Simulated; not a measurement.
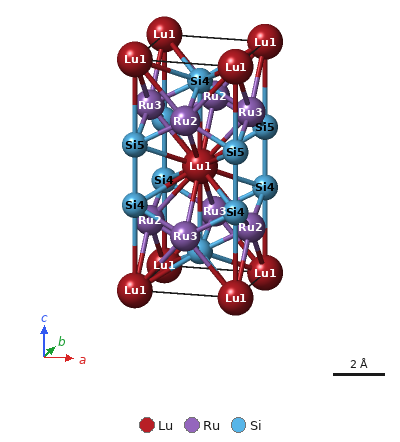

Figure 1. The structure (ball-and-stick view of the cell 2 times as large as that of the calculation, set on its symmetry axes, seen slightly off an axis; atoms are numbered from 1 in the order of the input).

# LuRu$_{2}$Si$_{2}$ (charge +6): single-point calculation

System: LuRu$_{2}$Si$_{2}$ (I4/mmm, 5 atoms in the cell, total charge +6).
Method: DFT, r2SCAN, plane waves, PAW, no spin polarisation.

The structure was built on a prototype by a generator; it need not be a known phase. Some settings of this run were made unusual or wrong on purpose. Figures and captions count atoms from 1; the log counts them from 0 in places.

### Input file
```yaml
crystal:
  lattice:
    - [-2.0695117043, 2.0695117043, 4.7034346069]
    - [2.0695117043, -2.0695117043, 4.7034346069]
    - [2.0695117043, 2.0695117043, -4.7034346069]
  atoms:
    - { symbol: Lu, position: [0.0, 0.0, 0.0] }
    - { symbol: Ru, position: [0.75, 0.25, 0.5] }
    - { symbol: Ru, position: [0.25, 0.75, 0.5] }
    - { symbol: Si, position: [0.3692863889, 0.3692863889, 0.0] }
    - { symbol: Si, position: [0.6307136111, 0.6307136111, 0.0] }
basis:
  ecutwfc: 500
  ecutrho_ratio: 4
kpoints:
  mp_grid: { grid: [10, 10, 10] }
hamiltonian:
  xc: r2scan
scf:
  occupations: { method: gaussian, width: 0.05 }
  max_iter: 100
output:
  forces: true
  stress: true
total_charge: 6
```

Launch command:
```bash
dft run input.yaml --threads 4 --pin off --max-ram 8192MiB --backend cpu --events-out ev --progress --plain --runs-dir out
```

### What the program printed
```
Engine: dft, aarch64-unknown-linux-gnu
Pseudopotentials: kind: paw
Pseudopotential: Lu, paw, valence charge 25, recommended cutoff 500 eV (meta_gga), Lu.paw
Pseudopotential: Ru, paw, valence charge 16, recommended cutoff 500 eV (meta_gga), Ru.paw
Pseudopotential: Si, paw, valence charge 4, recommended cutoff 500 eV (meta_gga), Si.paw
Functional definition: r2SCAN
  parameter k0 = 0.174
  parameter k1 = 0.065
  parameter a1 = 4.9479
  exchange = r2scan_x(k0 = k0, k1 = k1, a1 = a1)
  correlation = r2scan_c
Crystal: 5 atoms, lattice volume = 80.577 Å³
Basis set: ecut = 500 eV, 2025 PW (Γ), exchange–correlation on 180×180×180 points (64 copies of the dense FFT grid, shifted against one another)
Bands: 35, of which v1, the nominal top of the filled ones, is band 30 counted from 1 (29 counted from 0)
Symmetry: 16 space group operations
Space group: I4/mmm (ITA 139), of the structure as read, at distance tolerance 4.3e-5 Å
k-points: 102 of 1000
Non-local potential: Lu, projectors of the file, l = 0: 3, l = 1: 2, l = 2: 2, l = 3: 3
Non-local potential: Ru, projectors of the file, l = 0: 3, l = 1: 2, l = 2: 2, l = 3: 1
Non-local potential: Si, projectors of the file, l = 0: 2, l = 1: 2, l = 2: 2
PAW form: soft (Blöchl's): semilocal exchange-correlation on the pseudo side does not see the compensation charge
PAW frozen core: Lu, regenerated for the run's functional (the file was generated under x = pbe(κ = 0.804, μ = 0.2195149727645171), c = pbe(β = 0.06672455060314922))
PAW frozen core: Ru, regenerated for the run's functional (the file was generated under x = pbe(κ = 0.804, μ = 0.2195149727645171), c = pbe(β = 0.06672455060314922))
PAW frozen core: Si, regenerated for the run's functional (the file was generated under x = pbe(κ = 0.804, μ = 0.2195149727645171), c = pbe(β = 0.06672455060314922))
PAW one-centre angular grid: Lu, 974 points (default); XC on 160 Gauss nodes
PAW one-centre angular grid: Ru, 590 points (default); XC on 160 Gauss nodes
PAW one-centre angular grid: Si, 302 points (default); XC on 160 Gauss nodes
Initial density: superposition of atomic densities (neutral atoms scaled as one to the charged cell's electrons: chi_scale 0, normalization atom), corrected by the library's trained network
Initial wavefunctions: pseudopotential atomic-orbital guess
Functional: x = r2scan, c = r2scan; τ floored in thin density (d = 2e-4 eV/Å³)
SCF iter   1: F=—  HF=-27968.225741 eV  |F-HF|=—  |Δ(HF+E_count)|=         —  Δρ=4.85e-1  dr2=2.33e2  dr2_τ=7.46e0  ethr=1.77e-3  ⟨swp⟩=5.2  Hψ=16400  notcnv=0
preconditioner: auto → Kerker (q_TF=auto, 2.590 Å⁻¹)  [metal: Δε(μ)=0.006 eV  Ē_g=3.017 eV  σ=0.050 eV  W_gap=0.07  n_scr=30 (ndim 8)  ℏωp=19.0 eV  f_vac=0.000  D(μ)=2.81/eV (n_scr^D=14)]
SCF iter   2: F=—  HF=-27913.896117 eV  |F-HF|=—  |Δ(HF+E_count)|=    5.43e1  Δρ=2.08e-1  dr2=6.76e1  dr2_τ=8.10e0  ethr=1.77e-3  ⟨swp⟩=5.5  Hψ=12671  notcnv=0  defer=109
SCF iter   3: F=—  HF=-27902.682608 eV  |F-HF|=—  |Δ(HF+E_count)|=    1.12e1  Δρ=1.04e-1  dr2=1.47e1  dr2_τ=8.36e-1  ethr=1.77e-3  ⟨swp⟩=6.0  Hψ=9864  notcnv=0  defer=76
SCF iter   4: F=—  HF=-27898.480217 eV  |F-HF|=—  |Δ(HF+E_count)|=    4.20e0  Δρ=3.46e-2  dr2=1.39e0  dr2_τ=7.63e-2  ethr=1.77e-3  ⟨swp⟩=6.0  Hψ=11769  notcnv=0  defer=73
SCF iter   5: F=—  HF=-27899.838407 eV  |F-HF|=—  |Δ(HF+E_count)|=    1.36e0  Δρ=2.32e-1  dr2=3.96e1  dr2_τ=4.08e-1  ethr=1.77e-3  ⟨swp⟩=5.4  Hψ=9676  notcnv=0  defer=102  recentre
SCF iter   6: F=—  HF=-27900.025946 eV  |F-HF|=—  |Δ(HF+E_count)|=   1.88e-1  Δρ=3.96e-2  dr2=1.78e0  dr2_τ=1.30e-1  ethr=1.77e-3  ⟨swp⟩=4.8  Hψ=11755  notcnv=0  defer=46
SCF iter   7: F=—  HF=-27899.483061 eV  |F-HF|=—  |Δ(HF+E_count)|=   5.43e-1  Δρ=4.58e-2  dr2=1.59e0  dr2_τ=1.30e-2  ethr=1.77e-3  ⟨swp⟩=3.7  Hψ=8385  notcnv=0  defer=75
SCF iter   8: F=—  HF=-27899.176421 eV  |F-HF|=—  |Δ(HF+E_count)|=   3.07e-1  Δρ=2.61e-2  dr2=6.72e-1  dr2_τ=4.35e-3  ethr=1.77e-3  ⟨swp⟩=2.9  Hψ=7186  notcnv=0  defer=73
SCF iter   9: F=—  HF=-27898.967152 eV  |F-HF|=—  |Δ(HF+E_count)|=   2.09e-1  Δρ=4.45e-3  dr2=4.04e-2  dr2_τ=9.21e-4  ethr=1.14e-3  ⟨swp⟩=4.0  Hψ=7769  notcnv=0  defer=73
SCF iter  10: F=—  HF=-27898.966827 eV  |F-HF|=—  |Δ(HF+E_count)|=   3.25e-4  Δρ=4.64e-3  dr2=3.27e-2  dr2_τ=1.07e-3  ethr=6.85e-5  ⟨swp⟩=2.1  Hψ=7158  notcnv=0  defer=74
SCF iter  11: F=—  HF=-27898.965849 eV  |F-HF|=—  |Δ(HF+E_count)|=   9.77e-4  Δρ=5.00e-3  dr2=2.31e-2  dr2_τ=1.92e-4  ethr=5.55e-5  ⟨swp⟩=1.0  Hψ=3499  notcnv=0  defer=74
SCF iter  12: F=—  HF=-27898.961687 eV  |F-HF|=—  |Δ(HF+E_count)|=   4.16e-3  Δρ=3.34e-3  dr2=9.54e-3  dr2_τ=4.40e-5  ethr=3.91e-5  ⟨swp⟩=2.1  Hψ=4496  notcnv=0  defer=74
SCF iter  13: F=—  HF=-27898.959046 eV  |F-HF|=—  |Δ(HF+E_count)|=   2.64e-3  Δρ=2.63e-4  dr2=4.65e-5  dr2_τ=1.61e-6  ethr=1.62e-5  ⟨swp⟩=2.1  Hψ=6340  notcnv=0  defer=74
SCF iter  14: F=—  HF=-27898.959220 eV  |F-HF|=—  |Δ(HF+E_count)|=   1.74e-4  Δρ=6.15e-5  dr2=2.82e-6  dr2_τ=4.27e-7  ethr=7.89e-8  ⟨swp⟩=3.1  Hψ=8183  notcnv=0  defer=72
SCF iter  15: F=—  HF=-27898.959221 eV  |F-HF|=—  |Δ(HF+E_count)|=   1.17e-6  Δρ=2.98e-5  dr2=7.65e-7  dr2_τ=1.31e-8  ethr=4.78e-9  ⟨swp⟩=2.0  Hψ=5960  notcnv=0  defer=71
SCF iter  16: F=-27898.959221 eV  HF=-27898.959221 eV  |F-HF|=5.60e-10  |Δ(HF+E_count)|=   9.18e-8  Δρ=4.74e-6  dr2=1.96e-8  dr2_τ=7.03e-10  ethr=1.69e-10  ⟨swp⟩=12.0  Hψ=28188  notcnv=0
SCF 1 converged in 16 iterations: F = -27898.959221 eV  dr2 = 1.96e-8
  greatest PAW one-centre occupation: 0.995 electrons in one spin orbital (limit 2), on the Lu atom at site 0 (counted from 0), in its partial waves of l = 0
```

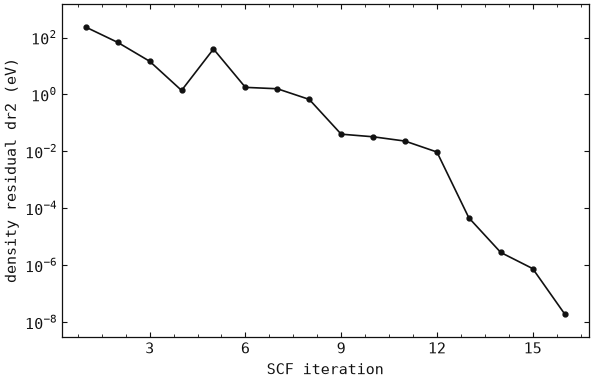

Figure 2. Convergence of the self-consistent field: density residual dr2 against the SCF iteration. The residual comes down, with one marked jump up, by a factor of about 30, at step 5.

```
SCF converged after 16 iterations
Free energy (F): -27898.959221 eV
Harris-Foulkes:  -27898.959221 eV  (|F-HF|=5.60e-10)
Internal energy: -27898.952019 eV  (E = F + TS)
E sigma→0 (E₀):  -27898.955620 eV
Entropy (-TS):   -0.007202 eV (-1.440 meV/atom)
Fermi energy:    14.251063 eV
--- Per-component energies (eV) ---
  E_band       = -300.578826
  E_kinetic    = 1425.183771
  E_local      = -10371.101205  (includes V_loc(G=0)·N_el)
  E_nonlocal   = 1258.100621
  E_hartree    = 4116.122634
  E_xc         = -625.322816
  E_vxc        = -838.446273  (∫ρ·V_xc dr)
  E_paw        = -15355.487552  (= ΣΔE_a)
  E_vpaw       = -59.334727  (= ΣTr[D̂ρ^β])
  E_aug_tail   = 0.000222  (compensation charges beyond the density's cutoff)
  E_vtau       = 52.766878  (kinetic-family band-sum trace: ∫τ·v_τ [+ j·A + Jᵃ·Aᵃ] dr)
  E_ewald      = -8346.350440
  E_core_change = -0.097254  (= ΣΔE_core)
  E_smearing   = -0.007202  (= −TS)
  E_closure    = 0.000000  (closes the sum)
  E_deformation_potential = 144.047811  (in the stress; not in F)
  Σ components = -27898.959221   (vs F -27898.959221, Δ=0.00e0)
--- Forces (eV/Å), atoms counted from 1 ---
  atom   1  Lu     0.00000000    -0.00000000     0.00000000
  atom   2  Ru     0.00000000     0.00000000     0.00000000
  atom   3  Ru     0.00000000     0.00000000     0.00000000
  atom   4  Si     0.00000000     0.00000000     0.14938488
  atom   5  Si    -0.00000000    -0.00000000    -0.14938488
  max |Σ_I F_I| component: 2.78e-17 eV/Å
--- Stress (GPa, compression-positive) ---
       63.422284       0.000000      -0.000000
        0.000000      63.422284      -0.000000
        0.000000      -0.000000      72.530860
  P = ⅓ Tr σ = 66.4585 GPa (664.585 kbar)
```

### Outcome

| quantity | value |
| --- | --- |
| outcome | converged |
| space group (tolerance 0.01 Å) | I4/mmm (139) |
| electrons treated | 59 |
| free energy | −27898.9592 eV |
| Fermi energy | 14.251 eV |
| pressure | 66.46 GPa |
| largest force (length of the vector) | 0.149 eV/Å |
| hardware | 4 threads of Arm Neoverse V1, 24 GiB of memory available, shared host |
| wall time | 20 s (CPU time 79 s) |
| peak memory | 1 GiB |

### What went wrong

A setting was made wrong on purpose: a charge that the system can't hold (`total_charge`). The cell cannot bind or give up so many electrons; the background charge dominates. The program still converged, but the numbers can't be taken as results for the intended system.
